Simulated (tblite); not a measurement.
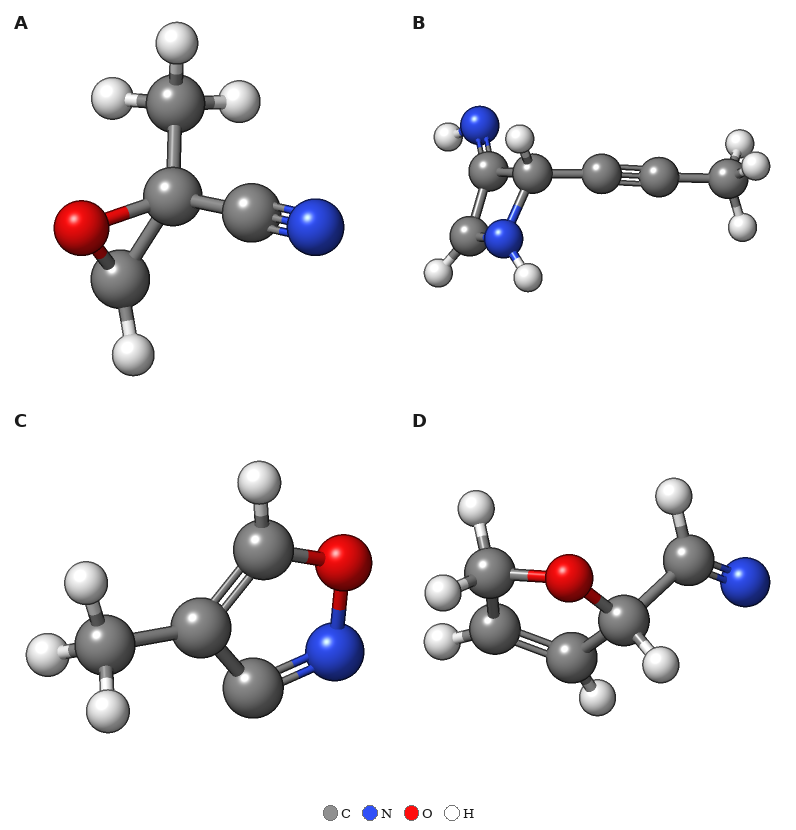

Source: calculation with tblite.

```xyz
13
charge 0, multiplicity 2
N     2.8952    0.1879    0.3563
C     1.8797   -0.4641    0.2803
C     0.6619   -0.1283   -0.6636
C     0.0263    1.1272   -0.1715
C    -1.1772    0.8408    0.3053
C    -1.4480   -0.6185    0.1168
O    -0.3338   -1.1104   -0.6113
H     1.6521   -1.3685    0.8516
H     1.0785   -0.0757   -1.6746
H     0.5470    2.0645   -0.1774
H    -1.8893    1.5034    0.7575
H    -1.5414   -1.1442    1.0793
H    -2.3555   -0.8136   -0.4666
```

> Which panel shows the molecule in this file?

D. The file holds C5H6NO, `[N]=C[C@@H]1C=CCO1`.

Run times: 4 timed runs behind this (inputs of 10 to 15 atoms) took 0.13 to 0.41 s of wall time each, on one thread of Arm Neoverse V1 or Arm Neoverse V2. The hosts were shared with other jobs, which can slow a run.
